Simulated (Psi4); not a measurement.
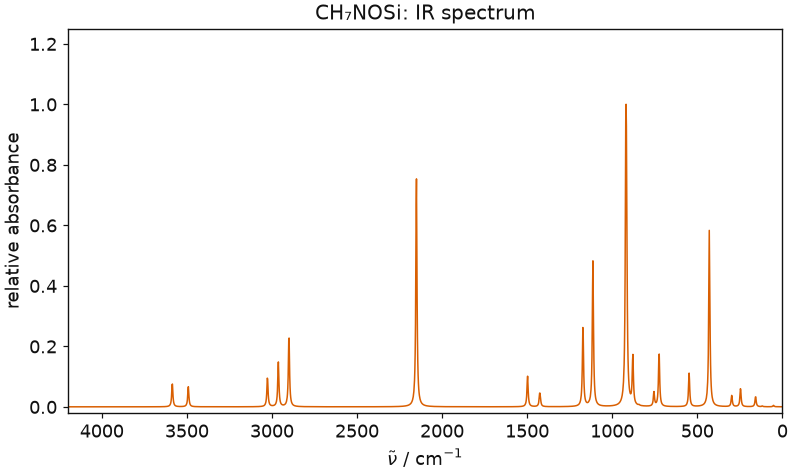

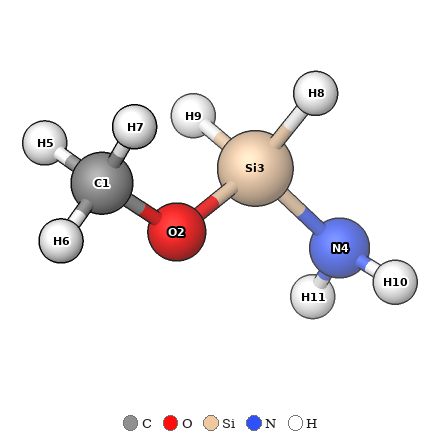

Infrared spectrum of CH₇NOSi, SMILES CO[SiH2]N. Unscaled harmonic wavenumbers and double-harmonic intensities, PBE/def2-SVP (dispersion D3(BJ)) with Psi4, at a geometry relaxed at this level, isolated molecule. Modes within 2 cm⁻¹ of each other count as one line, with their intensities summed. Lorentzian lines of 8 cm⁻¹ full width. Close modes add up in the curve.

**Which is the highest mode?**

3585.8 cm⁻¹ (27.2 km/mol).

**Which lines are the most intense?**

2151.0 cm⁻¹ (264.4 km/mol), 920.1 cm⁻¹ (256.2 km/mol) and 429.2 cm⁻¹ (205.7 km/mol).

**List the modes.**

| cm⁻¹ | km/mol |
| --- | --- |
| 52.1 | 1.6 |
| 117.9 | 0.9 |
| 157.5 | 11.9 |
| 245.9 | 20.8 |
| 297.7 | 12.8 |
| 429.2 | 205.7 |
| 548.2 | 38.4 |
| 724.8 | 62.9 |
| 754.9 | 16.3 |
| 842.2 | 0.8 |
| 878.9 | 56.1 |
| 915.9 | 179.3 |
| 920.1 | 256.2 |
| 1113.6 | 167.1 |
| 1136.3 | 0.4 |
| 1172.1 | 92.2 |
| 1422.9 (×2) | 5.8 |
| 1426.5 | 12.6 |
| 1497.7 | 35.2 |
| 2151.0 (×2) | 264.4 |
| 2900.2 | 82.4 |
| 2962.5 | 51.1 |
| 3026.5 | 33.9 |
| 3491.7 | 23.1 |
| 3585.8 | 27.2 |

Caveats: double-zeta basis; one conformer of a flexible molecule.

The Psi4 run behind this (11 atoms in its input) took 14 min of wall time on one thread of Intel Xeon Platinum 8259CL (Skylake/Cascade Lake). Launch command: `psi4 -i job.dat -o job.out -n 1`. The host was shared with other jobs.
